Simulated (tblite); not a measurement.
## Run report: CH₇Ge₂N, frequency calculation

CH₇Ge₂N, SMILES C=[N][GeH2][GeH3], computed with GFN1-xTB, R-SCC (tblite 0.8.0).

The geometry was optimised with GFN1-xTB.

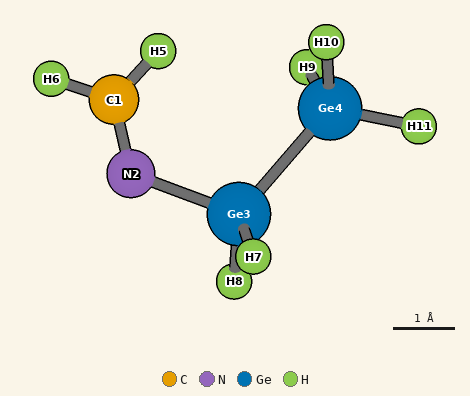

Fig. 1: The structure (ball-and-stick view, seen at a tilt; atoms are numbered from 1 in the order of the input). Sticks mark near contacts.

Input (job.py)
```python
import json
import numpy as np
from tblite.interface import Calculator
from ase.data import atomic_masses

symbols = ["C", "N", "Ge", "Ge", "H", "H", "H", "H", "H", "H", "H"]
numbers = np.array([6, 7, 32, 32, 1, 1, 1, 1, 1, 1, 1])
positions = np.array([  # bohr
    [-0.065863, 3.706460, 1.140361],
    [1.223824, 2.139512, 2.391516],
    [1.414054, -1.330324, 1.500768],
    [-1.022433, -2.149567, -2.118117],
    [-1.195169, 3.265362, -0.558348],
    [-0.128035, 5.681127, 1.712009],
    [4.186176, -1.855785, 1.260553],
    [0.633141, -2.714833, 3.844361],
    [-3.734615, -1.417138, -1.710119],
    [-0.164822, -0.553261, -4.303248],
    [-1.146263, -4.771574, -3.159717],
])

xtb = Calculator("GFN1-xTB", numbers, positions, charge=0, uhf=0)
xtb.set("verbosity", 0)
xtb.set("accuracy", 0.1)
result = xtb.singlepoint()
h = 0.002  # bohr
n = positions.size
H, D = np.zeros((n, n)), np.zeros((n, 3))
for a in range(n):
    g, d = [], []
    for sign in (1, -1):
        x = positions.ravel().copy()
        x[a] += sign * h
        xtb.update(x.reshape(-1, 3))
        y = xtb.singlepoint()
        g.append(y.get('gradient').ravel())
        d.append(y.get('dipole'))
    H[a], D[a] = (g[0] - g[1]) / (2 * h), (d[0] - d[1]) / (2 * h)
mass = np.repeat(atomic_masses[numbers], 3)
H = (H + H.T) / 2 / np.sqrt(np.outer(mass, mass))
# project out translations and rotations
com = positions - atomic_masses[numbers] @ positions / atomic_masses[numbers].sum()
T = [np.tile(v, len(numbers)) for v in np.eye(3)] + [np.cross(com, v).ravel() for v in np.eye(3)]
U, sv, _ = np.linalg.svd((np.array(T) * np.sqrt(mass)).T)
Q = U[:, (sv > 1e-3 * sv.max()).sum():]
w, V = np.linalg.eigh(Q.T @ H @ Q)
freq = np.sign(w) * np.sqrt(np.abs(w)) * 5140.487
inten = (((Q @ V).T / np.sqrt(mass)) @ D) ** 2
inten = inten.sum(axis=1) * 974.88
print(f"E = {result.get('energy'):.8f} Eh, max gradient {np.abs(result.get('gradient')).max():.2e} Eh/bohr")
print("mode   frequency/cm^-1   IR/(km/mol)")
for i, (v, s) in enumerate(zip(freq, inten), 1):
    print(f"{i:4d} {v:14.2f} {s:14.3f}")
zpe = freq[freq > 0].sum() / 2 / 219474.63
print(f"imaginary modes: {(freq < -10).sum()}, zero-point energy {zpe:.6f} Eh = {zpe * 2625.4996:.4f} kJ/mol")
out = {k: np.asarray(result.get(k)).tolist() for k in ("energy", "gradient", "charges", "dipole", "orbital-energies", "orbital-occupations")}
out.update(symbols=symbols, positions=(positions * 0.529177210903).tolist(), frequencies=freq.tolist(), intensities=inten.tolist(), zpe=zpe)
json.dump(out, open("results.json", "w"))
```

Machine: 1 thread of Intel Xeon (Granite Rapids), 16 GiB of memory available, shared host.

Run as:
```bash
python job.py
```

The program's output
```
E = -12.37205659 Eh, max gradient 2.84e-05 Eh/bohr
mode   frequency/cm^-1   IR/(km/mol)
   1          72.41          9.114
   2          94.31          2.215
   3         110.70         29.591
   4         222.36         28.070
   5         262.88         10.235
   6         301.58          2.067
   7         372.81          1.703
   8         375.88          1.128
   9         472.55         98.058
  10         481.39          1.223
  11         605.36        537.156
  12         652.18         58.867
  13         764.98        386.582
  14         851.34        130.204
  15         859.33        106.582
  16         863.44        125.927
  17         948.65         21.892
  18        1139.82         14.905
  19        1416.34          2.801
  20        1658.70         42.200
  21        2058.67        574.612
  22        2059.81        835.828
  23        2069.39        410.369
  24        2094.36        172.644
  25        2128.19        265.566
  26        2787.61        118.072
  27        3031.12         75.776
imaginary modes: 0, zero-point energy 0.065511 Eh = 171.9999 kJ/mol
```

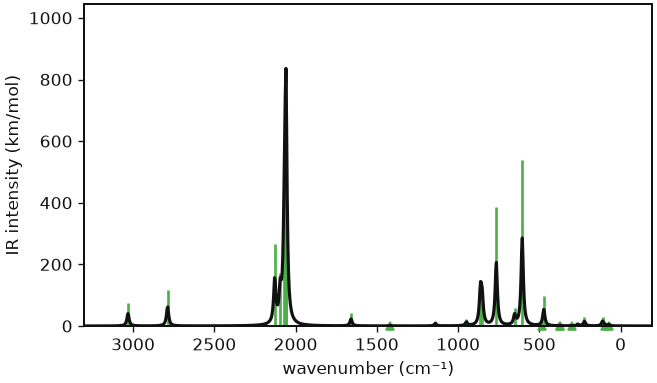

Fig. 2: Harmonic infrared spectrum, unscaled: sticks (degenerate modes added up, dark ones marked on the axis) with a Lorentzian envelope of 16 cm⁻¹ full width, scaled to the tallest stick. 27 modes from 72 to 3031 cm⁻¹, none imaginary. The strongest line is at 2060 cm⁻¹ (836 km/mol).

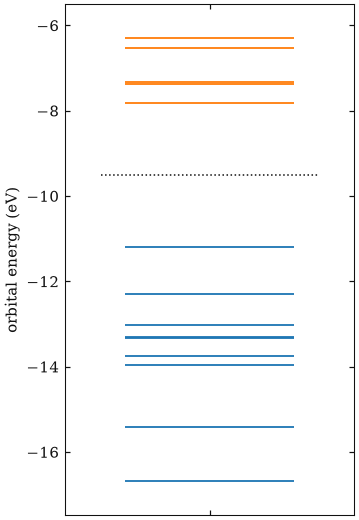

Fig. 3: Orbital energies near the frontier; the dotted line parts filled from empty levels, and levels within 0.02 eV of each other stand side by side. Highest filled −11.19 eV, lowest empty −7.82 eV, 3.37 eV apart.

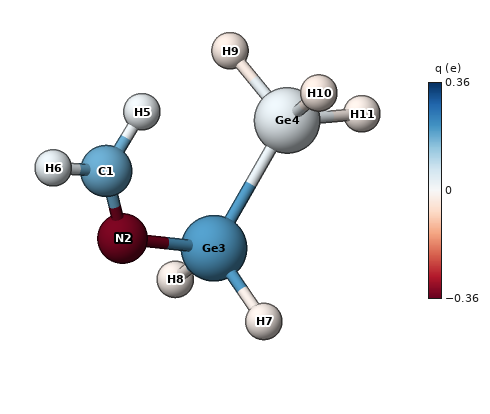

Fig. 4: Mulliken charges, as the colour of each atom (ball-and-stick view, seen at a tilt; atoms are numbered from 1 in the order of the input). By element: C +0.18, N −0.34, Ge +0.03 to +0.20 and H −0.03 to +0.03 e.

Results in brief

| quantity | value |
| --- | --- |
| outcome | converged |
| total energy | −12.372057 hartree |
| basis functions | 40 |
| largest force | 0.002 eV/Å |
| HOMO | −11.19 eV |
| LUMO | −7.82 eV |
| zero-point energy | 0.065511 hartree |
| dipole moment | 1.43 D |
| wavenumbers, lowest and highest | 72 and 3031 cm⁻¹ |
| peak memory | 0.068 GiB |

Remarks

Settings chosen away from the usual ones: displacement.

Run time: the tblite run behind this (11 atoms in its input) took 0.42 s (wall time) on one thread of Intel Xeon 6975P-C (Granite Rapids). The machine was shared, so the time is rough.
